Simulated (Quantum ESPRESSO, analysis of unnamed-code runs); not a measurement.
## Vibrations at Be_B in BAs (F-43m) from displaced atoms (Quantum ESPRESSO)

Aim: the highest vibrational modes at Be_B in BAs (F-43m), charge −1, from forces under small displacements. Model: a cell of 64 host atoms with 1 B taken out and 1 Be put in.

Main program and level: Quantum ESPRESSO 7.5; Quantum ESPRESSO plane-wave DFT, PBE, GBRV 1.5 PBE potentials; relaxation and finite-displacement force constants of a defect supercell.

### 1. The starting structure

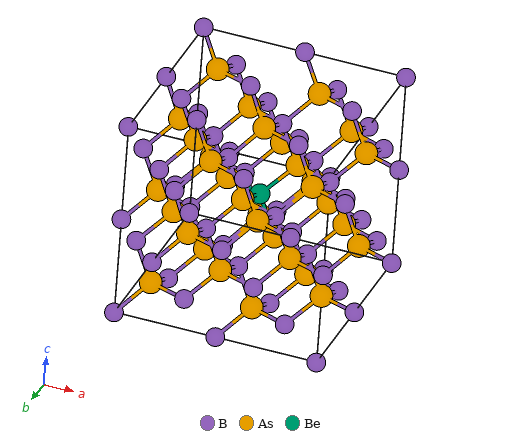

The cell as given, from a free direction (boron purple, arsenic orange, beryllium teal). Bonds to atoms that aren't drawn are left out. Some periodic images of atoms are drawn too.

The cell holds 64 atoms: 31 B, 32 As and 1 Be. Cell: a = 9.639 Å, b = 9.639 Å, c = 9.639 Å, α = 90.0°, β = 90.0°, γ = 90.0°. It derives from BAs. Nearest the centre at fractional (0.500, 0.500, 0.500): Be57 at 0.04 Å, As8 at 2.08 Å, As53 at 2.09 Å, As31 at 2.10 Å, As46 at 2.11 Å, B59 at 3.38 Å, B42 at 3.39 Å, B27 at 3.39 Å. The cell carries charge −1.

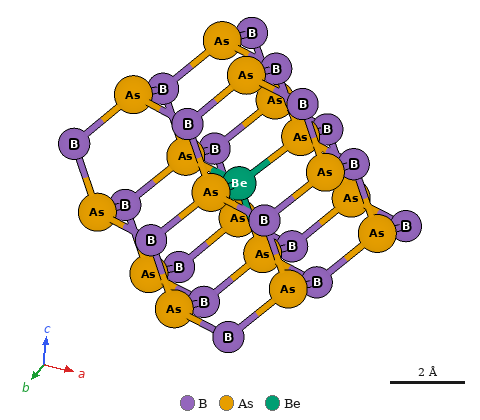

The atoms within 5 Å of the centre.

The host's cell was relaxed beforehand at this level; the supercell's shortest repeat is 9.6 Å, and it is sampled at the zone centre.

### 2. Relaxation

Harmonic modes want a structure without forces; the start is slightly displaced and has no symmetry.

The input, pw.in:

```
&CONTROL
  calculation = 'relax'
  prefix = 'pwscf'
  outdir = './tmp'
  pseudo_dir = './pseudo'
  tprnfor = .true.
  disk_io = 'low'
  nstep = 90
  forc_conv_thr = 0.00047
  etot_conv_thr = 0.0001
/
&SYSTEM
  ibrav = 0
  nat = 64
  ntyp = 3
  ecutwfc = 45
  ecutrho = 360
  nbnd = 137
  occupations = 'smearing'
  smearing = 'fd'
  degauss = 0.00073499
  tot_charge = -1
  nosym = .true.
/
&ELECTRONS
  conv_thr = 6d-08
  electron_maxstep = 100
  mixing_beta = 0.5
/
&IONS
  ion_dynamics = 'bfgs'
/
ATOMIC_SPECIES
B     10.8100 b_pbe_v1.4.uspp.F.UPF
As    74.9216 as_pbe_v1.uspp.F.UPF
Be     9.0122 be_pbe_v1.4.uspp.F.UPF
CELL_PARAMETERS angstrom
   9.6390034039    0.0000000000    0.0000000000
   0.0000000000    0.0000000000   -9.6390034039
   0.0000000000    9.6390034039    0.0000000000
ATOMIC_POSITIONS crystal
B     -0.0012479476    0.0003864948   -0.0020609376
B      0.0006542874    0.2498292774    0.2517678900
B      0.2491399827   -0.0011651813    0.2487787425
B      0.2525440126    0.2519192783    0.0004244766
As     0.1235087693    0.1246842789    0.3774899137
As     0.1223044908    0.3768101861    0.1248697539
As     0.3740207160    0.1261100422    0.1242405763
As     0.3758611551    0.3759172596    0.3749018270
B      0.0006374692    0.0025568360    0.5012914021
B     -0.0003995176    0.2502694603    0.7484737831
B      0.2479934356    0.0000589569    0.7500321979
B      0.2495263964    0.2506165425    0.4983692404
As     0.1233016985    0.1246501935    0.8728910547
As     0.1232736546    0.3738848624    0.6268211884
As     0.3718910427    0.1267144666    0.6254234808
As     0.3750514429    0.3780943497    0.8750678991
B     -0.0003632469    0.4985029564   -0.0003980547
B     -0.0018385409    0.7517101967    0.2511485242
B      0.2494844526    0.4977455170    0.2486920746
B      0.2508842404    0.7490010642    0.0037842074
As     0.1263149587    0.6259439952    0.3763082518
As     0.1248910233    0.8756171034    0.1271014447
As     0.3752938056    0.6240519510    0.1249669725
As     0.3744321372    0.8746228115    0.3747628979
B      0.0001603223    0.4986060026    0.4986539489
B     -0.0020206672    0.7519957848    0.7481308510
B      0.2515047805    0.5015111049    0.7494388294
B      0.2482321491    0.7516415193    0.5006553548
As     0.1230204205    0.6268622896    0.8759554822
As     0.1244982290    0.8756930209    0.6249894778
As     0.3749158202    0.6258043790    0.6270833692
As     0.3730402946    0.8753186524    0.8721416977
B      0.4994518256    0.0007224470    0.0004125285
B      0.4992551536    0.2508088385    0.2488775047
B      0.7502493412   -0.0001563053    0.2494081037
B      0.7529585847    0.2524526755    0.0007455929
As     0.6276976797    0.1264650062    0.3755412547
As     0.6264115292    0.3759573892    0.1250274753
As     0.8740141477    0.1249251183    0.1234540438
As     0.8766632685    0.3743451230    0.3744941612
B      0.5029188381   -0.0004007504    0.4981098814
B      0.4995231298    0.2515964003    0.7483516095
B      0.7499762136    0.0008272481    0.7506751685
B      0.7500846413    0.2495384981    0.5011238848
As     0.6263518050    0.1242405766    0.8757180135
As     0.6278425668    0.3747985199    0.6259697660
As     0.8761047986    0.1255255286    0.6235696804
As     0.8762343924    0.3725904744    0.8759816161
B      0.5000162979    0.4969697382   -0.0022756416
B      0.5017007352    0.7478589742    0.2483524167
B      0.7500504245    0.5006541453    0.2471772049
B      0.7492080553    0.7512325995    0.0024756421
As     0.6246053264    0.6255897489    0.3745693111
As     0.6235775385    0.8733243009    0.1253409381
As     0.8759710200    0.6267893174    0.1235566468
As     0.8751851440    0.8759806496    0.3739004359
Be     0.4973860971    0.4985735779    0.5030353111
B      0.4984844273    0.7479108518    0.7514133364
B      0.7462814309    0.5006037552    0.7491457445
B      0.7510087990    0.7503585921    0.4998109782
As     0.6249091638    0.6216386870    0.8778841037
As     0.6241832769    0.8708099094    0.6235586000
As     0.8734753435    0.6249430727    0.6241076847
As     0.8757520169    0.8743915701    0.8766013619
K_POINTS gamma
```

Started as:

```console
$ OMP_NUM_THREADS=1 mpirun -n 4 pw.x -in pw.in > pw.out
```

The log of the run:

```text
[shortened: banners, details of potentials and solvers, and blank lines are left out]
     gamma-point specific algorithms are used
     bravais-lattice index     =            0
     lattice parameter (alat)  =      18.2151  a.u.
     unit-cell volume          =    6043.5623 (a.u.)^3
     number of atoms/cell      =           64
     number of atomic types    =            3
     number of electrons       =       258.00
     number of Kohn-Sham states=          137
     kinetic-energy cutoff     =      45.0000  Ry
     charge density cutoff     =     360.0000  Ry
     scf convergence threshold =      6.0E-08
     mixing beta               =       0.5000
     number of iterations used =            8  plain     mixing
     energy convergence thresh.=      1.0E-04
     force convergence thresh. =      4.7E-04
     Exchange-correlation=  SLA  PW   PBX  PBC
                           (   1   4   3   4   0   0   0)
     nstep                     =           90
     crystal axes: (cart. coord. in units of alat)
               a(1) = (   1.000000   0.000000   0.000000 )
               a(2) = (   0.000000   0.000000  -1.000000 )
               a(3) = (   0.000000   1.000000   0.000000 )
     PseudoPot. # 1 for B  read from file:
     b_pbe_v1.4.uspp.F.UPF
     Pseudo is Ultrasoft + core correction, Zval =  3.0
     PseudoPot. # 2 for As read from file:
     as_pbe_v1.uspp.F.UPF
     Pseudo is Ultrasoft + core correction, Zval =  5.0
[...]
PseudoPot. # 3 for Be read from file:
     be_pbe_v1.4.uspp.F.UPF
     Pseudo is Ultrasoft, Zval =  4.0
[...]
atomic species   valence    mass     pseudopotential
     B                 3.00    10.81000     B ( 1.00)
     As                5.00    74.92160     As( 1.00)
     Be                4.00     9.01220     Be( 1.00)
     No symmetry found
     site n.     atom                  positions (alat units)
         1        B      tau(   1) = (  -0.0012479  -0.0020609  -0.0003865  )
         2        B      tau(   2) = (   0.0006543   0.2517679  -0.2498293  )
         3        B      tau(   3) = (   0.2491400   0.2487787   0.0011652  )
         4        B      tau(   4) = (   0.2525440   0.0004245  -0.2519193  )
[...]
number of k points=     1  Fermi-Dirac smearing, width (Ry)=  0.0007
                       cart. coord. in units 2pi/alat
        k(    1) = (   0.0000000   0.0000000   0.0000000), wk =   2.0000000
     Dense  grid:   348254 G-vectors     FFT dimensions: ( 120, 120, 120)
     Smooth grid:   123017 G-vectors     FFT dimensions: (  80,  80,  80)
     starting charge     256.9832, renormalised to     258.0000
     Self-consistent Calculation
     iteration #  1     ecut=    45.00 Ry     beta= 0.50
     total energy              =   -1513.30109729 Ry
     estimated scf accuracy    <       4.40992168 Ry
     iteration #  2     ecut=    45.00 Ry     beta= 0.50
     total energy              =   -1513.98629695 Ry
     estimated scf accuracy    <       0.32989963 Ry
     iteration #  3     ecut=    45.00 Ry     beta= 0.50
     total energy              =   -1514.02550052 Ry
     estimated scf accuracy    <       0.16654228 Ry
[...]
estimated scf accuracy    <       0.00001761 Ry
[... 65 further cycles ...]
     iteration #  4     ecut=    45.00 Ry     beta= 0.50
     total energy              =   -1514.08838903 Ry
     estimated scf accuracy    <       0.00000002 Ry
     iteration #  5     ecut=    45.00 Ry     beta= 0.50
     total energy              =   -1514.08838904 Ry
     estimated scf accuracy    <          6.7E-09 Ry
     iteration #  6     ecut=    45.00 Ry     beta= 0.50
     End of self-consistent calculation
          k = 0.0000 0.0000 0.0000 ( 15516 PWs)   bands (ev):
   -90.2050  -6.8571  -5.6023  -5.6016  -5.5535  -5.5534  -5.5532  -5.3828
    -4.4746  -4.4738  -4.4469  -4.4468  -4.4463  -4.4302  -4.4294  -4.4289
    -4.3767  -4.3757  -4.3751  -4.2641  -4.0372  -4.0365  -4.0355  -3.6158
    -2.8397  -2.8389  -2.8384  -2.6967  -2.6964  -2.6962  -2.4992  -2.4982
[...]
9.9679
     the Fermi energy is     9.2838 ev
!    total energy              =   -1514.08838904 Ry
     estimated scf accuracy    <          3.2E-10 Ry
     smearing contrib. (-TS)   =       0.00000000 Ry
     internal energy E=F+TS    =   -1514.08838904 Ry
     The total energy is F=E-TS. E is the sum of the following terms:
     one-electron contribution =     184.85659757 Ry
     hartree contribution      =      47.45478789 Ry
     xc contribution           =   -1109.88486999 Ry
     ewald contribution        =    -636.51490450 Ry
     convergence has been achieved in   6 iterations
     Forces acting on atoms (cartesian axes, Ry/au):
     atom    1 type  1   force =    -0.00016370    0.00021393   -0.00034202
     atom    2 type  1   force =     0.00000776    0.00027975    0.00022982
     atom    3 type  1   force =    -0.00029607   -0.00001187    0.00003213
     atom    4 type  1   force =    -0.00010652    0.00017461    0.00025909
[...]
Total force =     0.003025     Total SCF correction =     0.000026
     Energy error            =      1.9E-05 Ry
     Gradient error          =      6.3E-04 Ry/Bohr
     number of scf cycles    =  10
     number of bfgs steps    =   9
     energy             old  =   -1514.0883702212 Ry
     energy             new  =   -1514.0883890367 Ry
     CASE: energy            _new < energy            _old
     new trust radius        =       0.0021150086 bohr
     new conv_thr            =       0.0000000006 Ry
ATOMIC_POSITIONS (crystal)
B               -0.0001049724        0.0000595906       -0.0001078663
B               -0.0003295583        0.2502004543        0.2499870733
B                0.2500238289       -0.0000061694        0.2501411271
B                0.2499379995        0.2503050863       -0.0002877007
[...]
Self-consistent Calculation
     iteration #  1     ecut=    45.00 Ry     beta= 0.50
     total energy              =   -1514.08840255 Ry
     estimated scf accuracy    <       0.00000422 Ry
     iteration #  2     ecut=    45.00 Ry     beta= 0.50
     total energy              =   -1514.08840301 Ry
     estimated scf accuracy    <       0.00000061 Ry
     iteration #  3     ecut=    45.00 Ry     beta= 0.50
     total energy              =   -1514.08840314 Ry
     estimated scf accuracy    <       0.00000012 Ry
[...]
estimated scf accuracy    <       0.00000002 Ry
     iteration #  5     ecut=    45.00 Ry     beta= 0.50
     total energy              =   -1514.08840317 Ry
     estimated scf accuracy    <          7.6E-09 Ry
     iteration #  6     ecut=    45.00 Ry     beta= 0.50
     total energy              =   -1514.08840317 Ry
     estimated scf accuracy    <          6.5E-10 Ry
     iteration #  7     ecut=    45.00 Ry     beta= 0.50
     End of self-consistent calculation
          k = 0.0000 0.0000 0.0000 ( 15516 PWs)   bands (ev):
   -90.2050  -6.8570  -5.6018  -5.6011  -5.5535  -5.5534  -5.5531  -5.3837
    -4.4741  -4.4732  -4.4464  -4.4461  -4.4458  -4.4299  -4.4293  -4.4288
    -4.3768  -4.3761  -4.3760  -4.2646  -4.0370  -4.0365  -4.0360  -3.6166
    -2.8395  -2.8389  -2.8387  -2.6961  -2.6961  -2.6956  -2.4996  -2.4989
[...]
9.9680
     the Fermi energy is     9.2838 ev
!    total energy              =   -1514.08840317 Ry
     estimated scf accuracy    <          1.3E-10 Ry
     smearing contrib. (-TS)   =       0.00000000 Ry
     internal energy E=F+TS    =   -1514.08840317 Ry
     The total energy is F=E-TS. E is the sum of the following terms:
     one-electron contribution =     184.85530342 Ry
     hartree contribution      =      47.45551461 Ry
     xc contribution           =   -1109.88491937 Ry
     ewald contribution        =    -636.51430183 Ry
     convergence has been achieved in   7 iterations
     Forces acting on atoms (cartesian axes, Ry/au):
     atom    1 type  1   force =    -0.00017898    0.00011153   -0.00018377
     atom    2 type  1   force =     0.00007372    0.00027619   -0.00010341
     atom    3 type  1   force =    -0.00007979   -0.00006030    0.00005376
     atom    4 type  1   force =     0.00011839    0.00034028    0.00007422
[...]
Total force =     0.002191     Total SCF correction =     0.000023
     Energy error            =      1.4E-05 Ry
     Gradient error          =      4.5E-04 Ry/Bohr
     bfgs converged in  11 scf cycles and  10 bfgs steps
     (criteria: energy <  1.0E-04 Ry, force <  4.7E-04 Ry/Bohr)
     End of BFGS Geometry Optimization
     Final energy             =   -1514.0884031695 Ry
Begin final coordinates
ATOMIC_POSITIONS (crystal)
B               -0.0001049724        0.0000595906       -0.0001078663
B               -0.0003295583        0.2502004543        0.2499870733
B                0.2500238289       -0.0000061694        0.2501411271
B                0.2499379995        0.2503050863       -0.0002877007
[...]
End final coordinates
   JOB DONE.
```

It took 5 min on 4 MPI ranks of Arm Neoverse V2, shared host; peak memory 2 GiB.

Step by step:

| step | energy less that of the first step (eV) |
| --- | --- |
| 0 | 0.0000 |
| 1 | -0.2934 |
| 2 | -0.4186 |
| 3 | -0.4333 |
| 4 | -0.4449 |
| 5 | -0.4490 |
| 6 | -0.4500 |
| 7 | -0.4508 |
| 8 | -0.4512 |
| 9 | -0.4514 |
| 10 | -0.4516 |

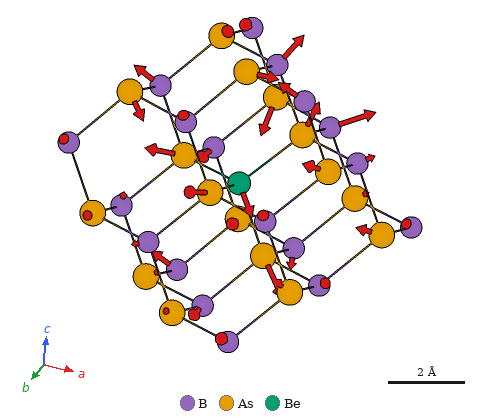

Displacements in the relaxation near the centre, exaggerated; the longest in the cell stands for 0.07 Å.

The atoms that moved most (Å):

| atom | dx | dy | dz | length |
| --- | --- | --- | --- | --- |
| As8 | -0.044 | -0.034 | 0.042 | 0.070 |
| B59 | 0.048 | 0.022 | 0.022 | 0.057 |
| As53 | 0.036 | -0.031 | -0.029 | 0.056 |
| As31 | -0.036 | 0.015 | -0.029 | 0.049 |
| As61 | -0.004 | -0.033 | -0.031 | 0.045 |
| B42 | 0.019 | 0.029 | 0.028 | 0.045 |
| As32 | 0.021 | 0.037 | -0.007 | 0.043 |
| As46 | 0.005 | 0.025 | 0.032 | 0.041 |

From the first step to the last the energy fell by 0.452 eV, and the largest move was 0.07 Å (As8).

### 3. Displaced atoms

Forces at +u and −u give one row of force constants by a central difference; the threshold is tighter, since small differences of forces are read.

5 atoms, the light atom and those nearest to it (As8, As31, As46, As53 and Be57) are moved by ±0.015 Å along x, y and z, one at a time: 30 runs. The first:

The input, pw.in:

```
&CONTROL
  calculation = 'scf'
  prefix = 'pwscf'
  outdir = './tmp'
  pseudo_dir = './pseudo'
  tprnfor = .true.
  disk_io = 'low'
/
&SYSTEM
  ibrav = 0
  nat = 64
  ntyp = 3
  ecutwfc = 45
  ecutrho = 360
  nbnd = 137
  occupations = 'smearing'
  smearing = 'fd'
  degauss = 0.00073499
  tot_charge = -1
  nosym = .true.
/
&ELECTRONS
  conv_thr = 1d-09
  electron_maxstep = 100
  mixing_beta = 0.5
  startingpot = 'file'
  startingwfc = 'file'
/
ATOMIC_SPECIES
B     10.8100 b_pbe_v1.4.uspp.F.UPF
As    74.9216 as_pbe_v1.uspp.F.UPF
Be     9.0122 be_pbe_v1.4.uspp.F.UPF
CELL_PARAMETERS angstrom
   9.6390034039    0.0000000000    0.0000000000
   0.0000000000    0.0000000000   -9.6390034039
   0.0000000000    9.6390034039    0.0000000000
ATOMIC_POSITIONS crystal
B     -0.0001049724    0.0000595906   -0.0001078663
B     -0.0003295583    0.2502004543    0.2499870733
[... 5 atom lines left out ...]
As     0.3728150335    0.3715329943    0.3713936674
[... 22 atom lines left out ...]
As     0.3711465000    0.6288372008    0.6286750516
[... 12 atom lines left out ...]
B      0.7512582177    0.2487020327    0.5017052779
[... 1 atom line left out ...]
As     0.6283611165    0.3714913968    0.6285347261
[... 6 atom lines left out ...]
As     0.6283894498    0.6286365914    0.3713894298
[... 3 atom lines left out ...]
Be     0.4997361640    0.5001953039    0.5001107688
[... 6 atom lines left out ...]
As     0.8745518360    0.8749323960    0.8747637294
K_POINTS gamma
```

The log of the run:

```text
[shortened: banners, details of potentials and solvers, and blank lines are left out]
[banner, memory and clock lines left out]
     gamma-point specific algorithms are used
     bravais-lattice index     =            0
     lattice parameter (alat)  =      18.2151  a.u.
     unit-cell volume          =    6043.5623 (a.u.)^3
     number of atoms/cell      =           64
     number of atomic types    =            3
     number of electrons       =       258.00
     number of Kohn-Sham states=          137
     kinetic-energy cutoff     =      45.0000  Ry
     charge density cutoff     =     360.0000  Ry
     scf convergence threshold =      1.0E-09
     mixing beta               =       0.5000
     number of iterations used =            8  plain     mixing
     Exchange-correlation=  SLA  PW   PBX  PBC
                           (   1   4   3   4   0   0   0)
     crystal axes: (cart. coord. in units of alat)
               a(1) = (   1.000000   0.000000   0.000000 )
[...]
The initial density is read from file :
     ./tmp/pwscf.save/charge-density
     Self-consistent Calculation
     iteration #  1     ecut=    45.00 Ry     beta= 0.50
     total energy              =   -1514.08626379 Ry
     estimated scf accuracy    <       0.00556904 Ry
     iteration #  2     ecut=    45.00 Ry     beta= 0.50
[...]
total energy              =   -1514.08825269 Ry
     estimated scf accuracy    <          3.0E-09 Ry
     iteration # 11     ecut=    45.00 Ry     beta= 0.50
[...]
k = 0.0000 0.0000 0.0000 ( 15516 PWs)   bands (ev):
   -90.1995  -6.8567  -5.6017  -5.6010  -5.5539  -5.5530  -5.5509  -5.3839
[...]
the Fermi energy is     9.2865 ev
!    total energy              =   -1514.08825269 Ry
     estimated scf accuracy    <          2.9E-10 Ry
[...]
convergence has been achieved in  11 iterations
     Forces acting on atoms (cartesian axes, Ry/au):
     atom    1 type  1   force =    -0.00019660    0.00013845   -0.00021095
[...]
Total force =     0.012322     Total SCF correction =     0.000033
```

It took 36 s on 4 MPI ranks; peak memory 1.8 GiB.

Force on Be57 when it is itself moved (eV/Å):

| move | Fx | Fy | Fz |
| --- | --- | --- | --- |
| −x | 0.2026 | -0.0071 | 0.0023 |
| +x | -0.2029 | -0.0070 | 0.0018 |
| −y | -0.0004 | 0.1958 | 0.0021 |
| +y | -0.0002 | -0.2098 | 0.0020 |
| −z | -0.0001 | -0.0070 | 0.2049 |
| +z | -0.0006 | -0.0071 | -0.2007 |

The 30 runs took 18 min together.

### 4. The modes

The force constants among the moved atoms are symmetrised, corrected on the diagonal by the sum over all atoms, weighted by the masses and diagonalised.

Frequencies (cm⁻¹): 193, 193, 193, 248, 248, 248, 261, 261, 261, 261, 263, 263, 658, 658, 659.

The highest, neighbours within 1.3 cm⁻¹ together:

| mode (cm⁻¹) | modes | mostly on | share |
| --- | --- | --- | --- |
| 658 | 3 | Be57 | 0.94 |
| 263 | 2 | 4 As atoms | 1.00 |
| 261 | 4 | 4 As atoms | 1.00 |
| 248 | 3 | 4 As atoms | 1.00 |

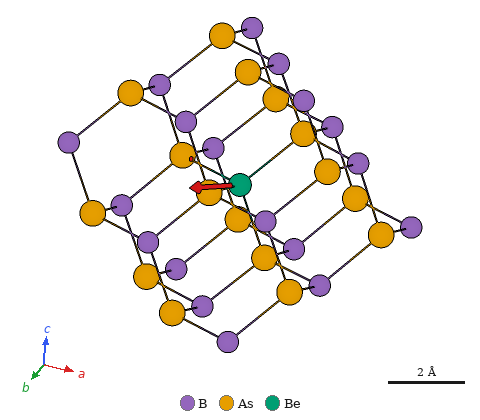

Displacements in the mode at 658 cm⁻¹; arrows are exaggerated.

### 5. Results

| Quantity | Value |
| --- | --- |
| atoms displaced | 5 |
| highest modes | 658 (3 modes), 263 (2 modes), 261 (4 modes), 248 (3 modes) cm⁻¹ |
| highest mode lies on | Be57, share 0.94 |

What this shows: The highest mode lies at 658 cm⁻¹, with a share of 0.94 on Be57. In the relaxed cell the nearest neighbours of Be57 are As46 at 2.15 Å, As31 at 2.15 Å and As53 at 2.15 Å. The host's spectrum isn't part of this session; modes inside it are discrete here only because the other atoms are held. The runs told in this session's steps took 23 min of wall time together, on 4 MPI ranks. Limits: harmonic modes at zero temperature, one cell at the zone centre, and PBE's own bond lengths, which move frequencies by a few per cent; hydrogen in a bridge or a short hydrogen bond is strongly anharmonic, and modes on the outer displaced atoms depend on the cut.

[Logs are printed without paths, hosts, clocks, repeated set-up lines and the standing remarks that a program may print on its own settings, such as how far it seeks lower states.]

[Hosts, paths, dates, database ids (printed as entryN), source tags and the programs' standing remarks are cut or masked in the printed files.]
